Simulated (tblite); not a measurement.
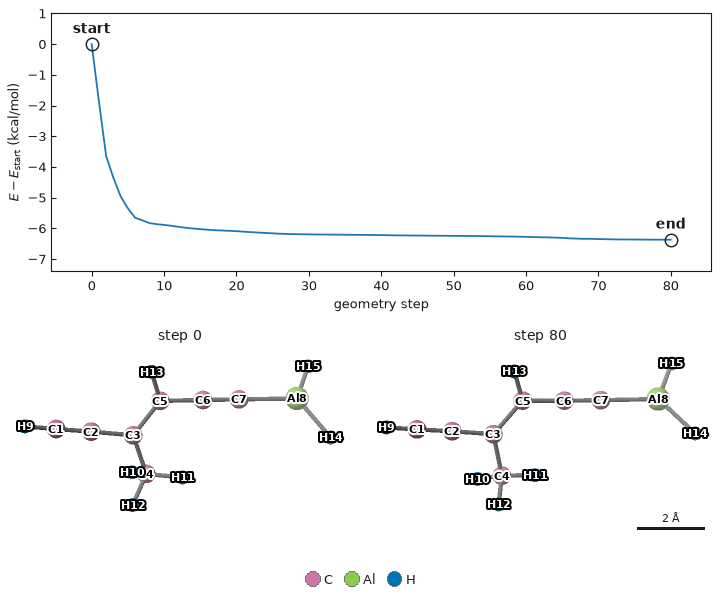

First and last geometry of a relaxation of C$_{7}$H$_{7}$Al, with the history of the run. The picture is a ball-and-stick view, seen at a tilt.

Computed with GFN2-xTB geometry optimisation, gas phase in tblite. 

**Read the history and describe the run.**

It converged. The largest move after the best rigid fit is that of H10, 0.55 Å. By element the largest moves are H 0.55 Å, C 0.15 Å, Al 0.04 Å. Some distances before and after: Al8–H15 1.604 → 1.552 Å, C4–H12 1.140 → 1.090 Å, C5–C6 1.450 → 1.401 Å, Al8–H14 1.594 → 1.552 Å. Bond angles that change, for instance: C2–C3–C4 123.7° → 116.4°, C7–Al8–H14 117.7° → 123.0°, H14–Al8–H15 119.1° → 114.3°. Among other motions, groups turn about C3–C4 by about 20°. After 80 geometry steps the energy has fallen by 6.37 kcal/mol. The run took 0.84 s on 1 thread of Arm Neoverse N1 (shared host).
